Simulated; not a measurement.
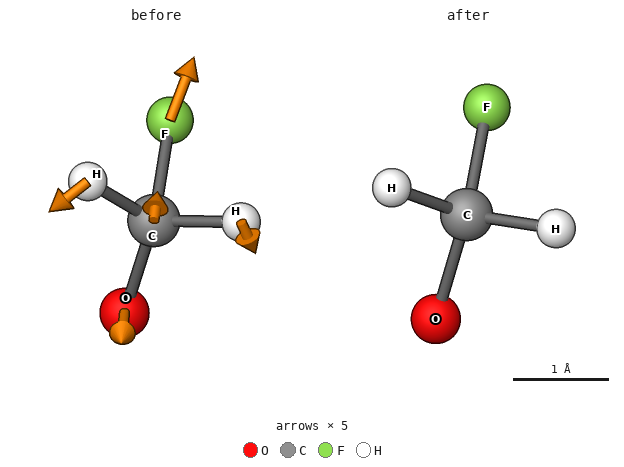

The structure of CH2FO (multiplicity 2) (coarse preliminary run) before (left) and after (right) a relaxation, at one scale. The orange arrows give the displacements, magnified 5 times.

A ball-and-stick model, seen from a free direction.

The start comes from a force field.

All numbers below come from an electronic-structure code, UKS PBE-D4/def2-SVP.

The input:
```yaml
crystal:
  periodic: [false, false, false]
  atoms:
    - {symbol: O, position_ang: [-1.069800, 0.200300, 0.739700]}
    - {symbol: C, position_ang: [-0.086400, 0.003600, -0.052500]}
    - {symbol: F, position_ang: [0.980100, -0.172200, 0.743300]}
    - {symbol: H, position_ang: [-0.015500, -0.878000, -0.692000]}
    - {symbol: H, position_ang: [0.241400, 0.772700, -0.779900]}
basis:
  gaussian: {orbitals: def2-SVP}
magnetization: {spin_polarized: true, initial_magnetization: 1}
hamiltonian: {xc: pbe, dispersion: d4}
relax: {f_tol: 0.03, max_steps: 200}
```

Question: What changed between the two?

Answer: The atom that moves furthest after the best rigid fit is F3 (0.15 Å). Largest moves by element: F 0.15 Å, O 0.14 Å, H 0.11 Å, C 0.08 Å. Some distances before and after: C2–F3 1.342 → 1.391 Å, C2–H4 1.091 → 1.139 Å, C2–H5 1.108 → 1.139 Å, O1–C2 1.278 → 1.291 Å. Among the angles between lasting bonds that change: O1–C2–F3 105.3° → 118.0°, O1–C2–H4 122.5° → 110.5°, O1–C2–H5 121.8° → 110.5°. Over 5 accepted moves (6 points after the start) the energy falls by 13.9 kcal/mol. The largest force component goes from 3.7 to 0.0023 eV/Å. The line search rejected the trial step at point 5 of the run, counted from 0. The run took of the order of 14 core-seconds on a shared host.
